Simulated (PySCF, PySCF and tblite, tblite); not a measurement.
# C8H14S: conformers and averaged spectra

Aim: find the conformers of C8H14S (`S[C@@H]1CC[C@H]2CC[C@@H]2C1`), weigh them, and average their properties.

Programs: PySCF 2.14.0 with density-fitted response routines of our own, and tblite 0.8.0. All values are computed, except where a source is named. Atoms count from 0 throughout.

### Step 1. The molecule as given

23 atoms, charge 0, multiplicity 1; geometry from: MMFF94s geometry.

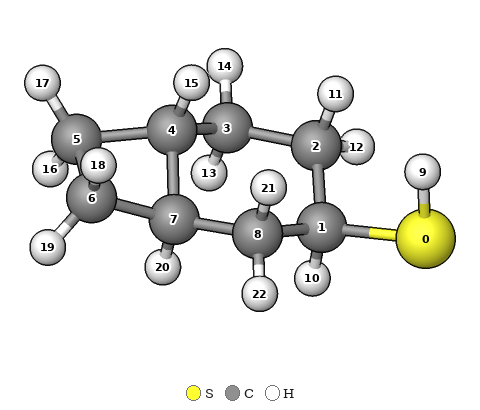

The starting geometry (sulfur yellow, carbon grey, hydrogen white), atoms numbered.

### Step 2. GFN2-xTB relaxation, conformer 1

The job: settings as JSON, then the geometry in Å.

```
{"job": {"xc": "GFN2-xTB", "basis": "xTB", "kind": "relax"}, "charge": 0, "multiplicity": 1}
S      3.466900    -0.580800    -0.417800
C      1.726900    -0.039000    -0.671100
C      1.449600     1.215400     0.191600
C     -0.046600     1.643600     0.136200
C     -0.861700     0.422700     0.557700
C     -2.380100     0.177400     0.326700
C     -1.961100    -1.291700     0.002100
C     -0.634000    -0.673400    -0.515800
C      0.774600    -1.218900    -0.352500
H      3.351300    -0.851300     0.896800
H      1.624000     0.226100    -1.720800
H      1.709700     1.027500     1.237100
H      2.049800     2.059900    -0.149200
H     -0.307600     1.978900    -0.864300
H     -0.224200     2.476500     0.837100
H     -0.581200     0.120600     1.584400
H     -2.807000     0.727200    -0.513400
H     -3.014400     0.300700     1.207100
H     -1.848100    -1.934500     0.892000
H     -2.574500    -1.803400    -0.730700
H     -0.781600    -0.323300    -1.553200
H      0.921200    -1.593800     0.665400
H      0.943400    -2.039400    -1.035200
```

Started as:

```bash
$ OMP_NUM_THREADS=1 python ens_run.py task.json out
```

This one command runs the whole study; its stages follow in the order run.

The log of the run:

```text
step      E/eV     max force
  0    -748.41419    1.652
  1    -748.51670    0.874
  2    -748.57638    0.622
  3    -748.60905    0.232
  4    -748.61629    0.179
  5    -748.62271    0.180
  6    -748.62775    0.141
  7    -748.63119    0.114
  8    -748.63335    0.089
  9    -748.63514    0.096
 10    -748.63671    0.095
 11    -748.63810    0.076
 12    -748.63922    0.080
 13    -748.64013    0.072
 14    -748.64090    0.045
 15    -748.64150    0.049
 16    -748.64194    0.043
 17    -748.64227    0.043
 18    -748.64254    0.046
 19    -748.64280    0.037
 20    -748.64280    0.037
 21    -748.64292    0.028
 22    -748.64312    0.026
 23    -748.64321    0.030
 24    -748.64351    0.032
 25    -748.64373    0.033
 26    -748.64396    0.038
 27    -748.64414    0.035
 28    -748.64434    0.039
 29    -748.64452    0.029
 30    -748.64466    0.021
 31    -748.64478    0.022
 32    -748.64488    0.026
 33    -748.64498    0.025
 34    -748.64505    0.018
 35    -748.64512    0.023
 36    -748.64519    0.025
 37    -748.64526    0.019
 38    -748.64533    0.017
 39    -748.64538    0.014
 40    -748.64542    0.014
 41    -748.64544    0.010
 42    -748.64546    0.008
 43    -748.64547    0.006
 44    -748.64547    0.006
 45    -748.64548    0.005
 46    -748.64548    0.005
 47    -748.64549    0.006
 48    -748.64549    0.006
 49    -748.64550    0.008
 50    -748.64551    0.009
 51    -748.64552    0.007
 52    -748.64553    0.008
 53    -748.64554    0.009
 54    -748.64555    0.007
 55    -748.64556    0.008
 56    -748.64557    0.006
 57    -748.64558    0.005
 58    -748.64558    0.004
 59    -748.64559    0.004
 60    -748.64559    0.004
```

Relaxing gained 0.231 eV and moved the atoms by 0.06 Å on average (rms).

**GFN2-xTB relaxation, conformer 2**

The job: settings as JSON, then the geometry in Å.

```
{"job": {"xc": "GFN2-xTB", "basis": "xTB", "kind": "relax"}, "charge": 0, "multiplicity": 1}
S      3.481400     0.158500    -0.483200
C      1.794600     0.084300     0.228000
C      1.316000    -1.392500     0.261300
C     -0.164600    -1.510300     0.702600
C     -0.987200    -0.611700    -0.173500
C     -2.429500    -0.085600     0.058900
C     -1.896700     1.268100    -0.529500
C     -0.524200     0.856000     0.081400
C      0.853300     1.022500    -0.532400
H      3.675300     1.464100    -0.241300
H      1.873600     0.425200     1.273900
H      1.391600    -1.825000    -0.746100
H      1.932100    -1.988700     0.934600
H     -0.255200    -1.237700     1.763700
H     -0.498200    -2.548500     0.616500
H     -0.882100    -0.932600    -1.217800
H     -2.720300    -0.032600     1.118600
H     -3.215800    -0.578000    -0.514600
H     -1.916300     1.324600    -1.614100
H     -2.344500     2.169900    -0.103100
H     -0.498100     1.134400     1.148800
H      0.831600     0.786800    -1.602300
H      1.178500     2.075800    -0.420400
```

The log of the run:

```text
step      E/eV     max force
  0    -748.37043    1.594
  1    -748.47234    0.796
  2    -748.51838    0.586
  3    -748.55131    0.256
  4    -748.55842    0.201
  5    -748.56551    0.192
  6    -748.57157    0.183
  7    -748.57647    0.116
  8    -748.57956    0.096
  9    -748.58179    0.097
 10    -748.58351    0.100
 11    -748.58498    0.081
 12    -748.58619    0.069
 13    -748.58725    0.063
 14    -748.58824    0.058
 15    -748.58906    0.068
 16    -748.58969    0.055
 17    -748.59015    0.045
 18    -748.59052    0.040
 19    -748.59082    0.042
 20    -748.59105    0.038
 21    -748.59105    0.038
 22    -748.59115    0.024
 23    -748.59138    0.032
 24    -748.59144    0.032
 25    -748.59164    0.022
 26    -748.59173    0.020
 27    -748.59182    0.029
 28    -748.59191    0.035
 29    -748.59202    0.027
 30    -748.59210    0.016
 31    -748.59217    0.017
 32    -748.59224    0.025
 33    -748.59231    0.028
 34    -748.59238    0.018
 35    -748.59244    0.013
 36    -748.59249    0.014
 37    -748.59254    0.018
 38    -748.59259    0.017
 39    -748.59263    0.013
 40    -748.59268    0.015
 41    -748.59272    0.013
 42    -748.59275    0.013
 43    -748.59278    0.010
 44    -748.59279    0.007
 45    -748.59280    0.008
 46    -748.59281    0.008
 47    -748.59282    0.009
 48    -748.59283    0.010
 49    -748.59284    0.007
 50    -748.59285    0.006
 51    -748.59285    0.006
 52    -748.59286    0.008
 53    -748.59287    0.009
 54    -748.59288    0.005
 55    -748.59289    0.006
 56    -748.59289    0.007
 57    -748.59290    0.008
 58    -748.59291    0.006
 59    -748.59292    0.005
 60    -748.59292    0.004
 61    -748.59293    0.004
 62    -748.59293    0.005
 63    -748.59294    0.005
 64    -748.59294    0.004
```

Gain 0.223 eV; displacement 0.06 Å root mean square.

### Step 3. GFN2-xTB relaxation, conformer 3

The job: settings as JSON, then the geometry in Å.

```
{"job": {"xc": "GFN2-xTB", "basis": "xTB", "kind": "relax"}, "charge": 0, "multiplicity": 1}
S      3.264800    -1.035600     0.747400
C      1.749900    -0.405200    -0.087600
C      1.477800     1.043000     0.370800
C      0.123100     1.588700    -0.179900
C     -0.948300     0.591600     0.251900
C     -2.386100     0.446100    -0.329200
C     -2.139700    -1.089900    -0.203600
C     -0.643500    -0.752200    -0.456900
C      0.577800    -1.372500     0.199300
H      4.095400    -0.120300     0.250000
H      1.954800    -0.404500    -1.157600
H      1.440800     1.095500     1.466200
H      2.269200     1.711700     0.040800
H      0.174100     1.686900    -1.264000
H     -0.083300     2.580200     0.251100
H     -0.978500     0.527800     1.357500
H     -2.500500     0.807000    -1.352400
H     -3.186900     0.844700     0.292800
H     -2.349000    -1.501200     0.800400
H     -2.625700    -1.708600    -0.950200
H     -0.476100    -0.659800    -1.542000
H      0.408900    -1.494100     1.277100
H      0.776400    -2.352100    -0.214800
```

The log of the run:

```text
step      E/eV     max force
  0    -748.37504    1.595
  1    -748.47060    0.888
  2    -748.52711    0.606
  3    -748.55468    0.223
  4    -748.56148    0.185
  5    -748.56732    0.189
  6    -748.57273    0.175
  7    -748.57659    0.129
  8    -748.57901    0.089
  9    -748.58070    0.096
 10    -748.58192    0.093
 11    -748.58287    0.063
 12    -748.58361    0.063
 13    -748.58426    0.057
 14    -748.58483    0.048
 15    -748.58530    0.047
 16    -748.58565    0.037
 17    -748.58565    0.037
 18    -748.58580    0.027
 19    -748.58608    0.027
 20    -748.58617    0.029
 21    -748.58641    0.024
 22    -748.58653    0.028
 23    -748.58670    0.032
 24    -748.58688    0.033
 25    -748.58710    0.027
 26    -748.58728    0.024
 27    -748.58743    0.033
 28    -748.58757    0.042
 29    -748.58771    0.038
 30    -748.58783    0.025
 31    -748.58793    0.020
 32    -748.58801    0.017
 33    -748.58808    0.019
 34    -748.58813    0.013
 35    -748.58816    0.008
 36    -748.58817    0.008
 37    -748.58819    0.008
 38    -748.58820    0.008
 39    -748.58822    0.008
 40    -748.58823    0.008
 41    -748.58824    0.007
 42    -748.58825    0.007
 43    -748.58826    0.008
 44    -748.58827    0.007
 45    -748.58828    0.005
 46    -748.58828    0.004
 47    -748.58829    0.005
 48    -748.58829    0.005
 49    -748.58830    0.005
 50    -748.58831    0.006
 51    -748.58832    0.007
 52    -748.58832    0.007
 53    -748.58833    0.005
 54    -748.58833    0.005
 55    -748.58833    0.004
 56    -748.58834    0.005
 57    -748.58834    0.004
 58    -748.58834    0.004
```

Hardware: 1 thread of Arm Neoverse V1, shared host.

Gain 0.213 eV; displacement 0.06 Å root mean square.

### Step 4. Shieldings, conformer 1: PBE0/pcSseg-1

The job: settings as JSON, then the geometry in Å.

```
{"job": {"xc": "PBE0", "basis": "pcSseg-1", "kind": "nmr", "pop": true}, "charge": 0, "multiplicity": 1}
S      3.455107    -0.526974    -0.459751
C      1.689730    -0.058086    -0.631426
C      1.406879     1.201999     0.198221
C     -0.058573     1.672199     0.130850
C     -0.869279     0.452743     0.509699
C     -2.373349     0.165503     0.367017
C     -1.979432    -1.272722    -0.040582
C     -0.621718    -0.692199    -0.469394
C      0.776697    -1.251058    -0.314607
H      3.399616    -0.805440     0.841348
H      1.600408     0.182450    -1.694783
H      1.654339     0.994517     1.243439
H      2.071950     1.996645    -0.145640
H     -0.306736     2.004482    -0.878712
H     -0.203994     2.510189     0.814708
H     -0.568328     0.141307     1.515025
H     -2.827883     0.708918    -0.458765
H     -2.982992     0.282783     1.259930
H     -1.901900    -1.929993     0.823094
H     -2.573547    -1.755107    -0.813195
H     -0.728944    -0.322181    -1.493894
H      0.946084    -1.599630     0.706998
H      0.991111    -2.073360    -0.999501
```

The log of the run:

```text
coarse grid: 18992 points
cycle   1  E = -710.7573164916  dE =  1.220e+00  |g| = 4.155e-01  |ddm| = 4.336e+00
cycle   2  E = -710.7524939077  dE =  4.823e-03  |g| = 4.625e-01  |ddm| = 9.217e-01
cycle   3  E = -710.8077077314  dE = -5.521e-02  |g| = 6.018e-02  |ddm| = 5.184e-01
cycle   4  E = -710.8084392221  dE = -7.315e-04  |g| = 2.746e-02  |ddm| = 1.101e-01
cycle   5  E = -710.8086061729  dE = -1.670e-04  |g| = 6.095e-03  |ddm| = 3.237e-02
cycle   6  E = -710.8086133365  dE = -7.164e-06  |g| = 2.536e-03  |ddm| = 7.566e-03
final grid: 176624 points
cycle   7  E = -710.8696864377  dE = -8.477e-05  |g| = 1.046e-02  |ddm| = 5.436e-02
cycle   8  E = -710.8696706522  dE =  1.579e-05  |g| = 1.309e-02  |ddm| = 2.393e-02
cycle   9  E = -710.8697142819  dE = -4.363e-05  |g| = 1.065e-03  |ddm| = 1.443e-02
cycle  10  E = -710.8697145183  dE = -2.364e-07  |g| = 3.538e-04  |ddm| = 1.577e-03
cycle  11  E = -710.8697145464  dE = -2.814e-08  |g| = 8.223e-05  |ddm| = 3.664e-04
cycle  12  E = -710.8697145477  dE = -1.349e-09  |g| = 3.630e-05  |ddm| = 1.167e-04
cycle  13  E = -710.8697145481  dE = -3.308e-10  |g| = 2.596e-06  |ddm| = 4.188e-05
converged SCF energy = -710.8697145481

GIAO shielding tensors (ppm)
atom      isotropic    diamagn.    paramagn.     s11        s22        s33       span
  0 S      509.001    1054.216    -545.215    328.830    427.121    771.052    442.221
  1 C      141.112     246.266    -105.154    129.872    139.945    153.519     23.646
  2 C      141.817     246.937    -105.120    124.877    138.497    162.077     37.200
  3 C      150.473     244.474     -94.001    142.565    148.526    160.328     17.763
  4 C      140.722     251.372    -110.650    128.471    132.900    160.795     32.325
  5 C      158.516     250.697     -92.181    146.884    156.122    172.541     25.657
  6 C      158.199     249.937     -91.738    145.620    155.973    173.004     27.384
  7 C      140.219     251.122    -110.904    127.939    134.123    158.595     30.656
  8 C      136.466     245.101    -108.635    120.000    129.597    159.803     39.803
  9 H       30.323      29.583       0.741     23.815     29.231     37.924     14.108
 10 H       29.550      30.976      -1.426     25.194     29.680     33.775      8.581
 11 H       30.568      31.648      -1.080     26.107     31.122     34.476      8.369
 12 H       29.299      30.081      -0.782     23.983     29.332     34.583     10.600
 13 H       30.456      31.300      -0.844     27.074     28.884     35.409      8.334
 14 H       29.952      29.744       0.207     25.281     27.660     36.913     11.632
 15 H       30.520      34.200      -3.679     27.433     31.301     32.828      5.395
 16 H       30.098      31.282      -1.184     27.207     27.778     35.310      8.103
 17 H       29.794      30.054      -0.260     25.886     26.088     37.408     11.522
 18 H       30.059      31.211      -1.152     27.118     28.042     35.019      7.902
 19 H       29.774      30.014      -0.240     25.944     25.992     37.385     11.440
 20 H       30.442      34.416      -3.974     27.087     30.945     33.294      6.207
 21 H       30.648      32.122      -1.474     26.818     31.530     33.595      6.777
 22 H       29.323      30.446      -1.122     24.625     29.084     34.261      9.636
```

Run time: 46 s. Hardware: 1 thread of Arm Neoverse V1, shared host; peak memory 1.1 GiB.

Key values: HOMO -6.66 eV, LUMO 0.70 eV; dipole 1.91 D.

### Step 5. Shieldings, conformer 2: PBE0/pcSseg-1

The job: settings as JSON, then the geometry in Å.

```
{"job": {"xc": "PBE0", "basis": "pcSseg-1", "kind": "nmr", "pop": false}, "charge": 0, "multiplicity": 1}
S      3.463735     0.092191    -0.449341
C      1.754419     0.101979     0.242655
C      1.279235    -1.357318     0.267591
C     -0.172839    -1.532928     0.748299
C     -0.982012    -0.605730    -0.130779
C     -2.426304    -0.096567     0.011219
C     -1.905684     1.276361    -0.471528
C     -0.522323     0.840066     0.037739
C      0.852309     1.050138    -0.559880
H      3.678616     1.396535    -0.293056
H      1.843452     0.471046     1.268976
H      1.364316    -1.761830    -0.744392
H      1.957527    -1.927305     0.906378
H     -0.263424    -1.249442     1.798690
H     -0.464854    -2.579445     0.647460
H     -0.839383    -0.911493    -1.171636
H     -2.758753    -0.060554     1.046537
H     -3.182831    -0.586403    -0.597131
H     -1.944868     1.364215    -1.555136
H     -2.338868     2.164759    -0.017833
H     -0.470415     1.081405     1.104522
H      0.867062     0.778075    -1.616836
H      1.207136     2.079229    -0.462442
```

The log of the run:

```text
coarse grid: 18992 points
cycle   1  E = -710.7571851513  dE =  1.215e+00  |g| = 4.160e-01  |ddm| = 4.338e+00
cycle   2  E = -710.7499647661  dE =  7.220e-03  |g| = 4.725e-01  |ddm| = 9.414e-01
cycle   3  E = -710.8076986313  dE = -5.773e-02  |g| = 5.764e-02  |ddm| = 5.354e-01
cycle   4  E = -710.8083414776  dE = -6.428e-04  |g| = 2.747e-02  |ddm| = 1.057e-01
cycle   5  E = -710.8085081097  dE = -1.666e-04  |g| = 6.234e-03  |ddm| = 3.313e-02
cycle   6  E = -710.8085158988  dE = -7.789e-06  |g| = 2.473e-03  |ddm| = 7.966e-03
final grid: 176624 points
cycle   7  E = -710.8691006113  dE = -8.282e-05  |g| = 1.063e-02  |ddm| = 5.696e-02
cycle   8  E = -710.8690833054  dE =  1.731e-05  |g| = 1.349e-02  |ddm| = 2.462e-02
cycle   9  E = -710.8691295311  dE = -4.623e-05  |g| = 1.035e-03  |ddm| = 1.477e-02
cycle  10  E = -710.8691297573  dE = -2.262e-07  |g| = 3.513e-04  |ddm| = 1.571e-03
cycle  11  E = -710.8691297852  dE = -2.788e-08  |g| = 8.339e-05  |ddm| = 3.622e-04
cycle  12  E = -710.8691297866  dE = -1.373e-09  |g| = 3.635e-05  |ddm| = 1.186e-04
cycle  13  E = -710.8691297869  dE = -3.336e-10  |g| = 2.342e-06  |ddm| = 4.205e-05
converged SCF energy = -710.8691297869

GIAO shielding tensors (ppm)
atom      isotropic    diamagn.    paramagn.     s11        s22        s33       span
  0 S      537.725    1054.138    -516.414    346.881    457.985    808.308    461.427
  1 C      141.885     247.101    -105.217    126.972    141.576    157.106     30.135
  2 C      151.367     246.559     -95.192    140.369    150.342    163.391     23.022
  3 C      151.368     243.778     -92.410    142.420    150.340    161.346     18.926
  4 C      141.224     251.481    -110.257    128.889    133.810    160.973     32.084
  5 C      158.394     250.800     -92.406    146.512    156.049    172.620     26.109
  6 C      158.105     249.802     -91.698    145.113    156.121    173.080     27.968
  7 C      141.355     250.941    -109.587    129.664    134.381    160.019     30.355
  8 C      137.129     245.725    -108.596    120.131    130.878    160.378     40.247
  9 H       29.907      29.471       0.436     22.678     27.667     39.376     16.698
 10 H       28.769      31.683      -2.914     23.282     30.400     32.625      9.344
 11 H       30.458      30.536      -0.078     26.010     30.471     34.895      8.885
 12 H       29.684      29.486       0.198     23.804     29.511     35.736     11.932
 13 H       30.433      31.022      -0.589     27.069     28.759     35.471      8.402
 14 H       29.880      29.409       0.471     25.123     27.520     36.998     11.875
 15 H       30.425      33.956      -3.531     27.390     31.064     32.822      5.433
 16 H       30.102      31.252      -1.150     27.233     27.791     35.283      8.050
 17 H       29.778      29.974      -0.196     25.876     26.020     37.439     11.563
 18 H       30.037      31.189      -1.153     27.095     28.002     35.013      7.918
 19 H       29.798      30.084      -0.286     25.939     26.049     37.405     11.466
 20 H       30.469      34.486      -4.017     27.099     31.001     33.307      6.209
 21 H       30.207      31.576      -1.369     26.614     30.774     33.234      6.620
 22 H       29.886      31.775      -1.889     25.009     29.951     34.697      9.687
```

Wall time 45 s (1 thread of Arm Neoverse V1, shared host); peak memory 1.1 GiB.

This run: HOMO -6.64 eV, LUMO 0.68 eV; dipole 1.84 D.

[end of part 1 of 2]
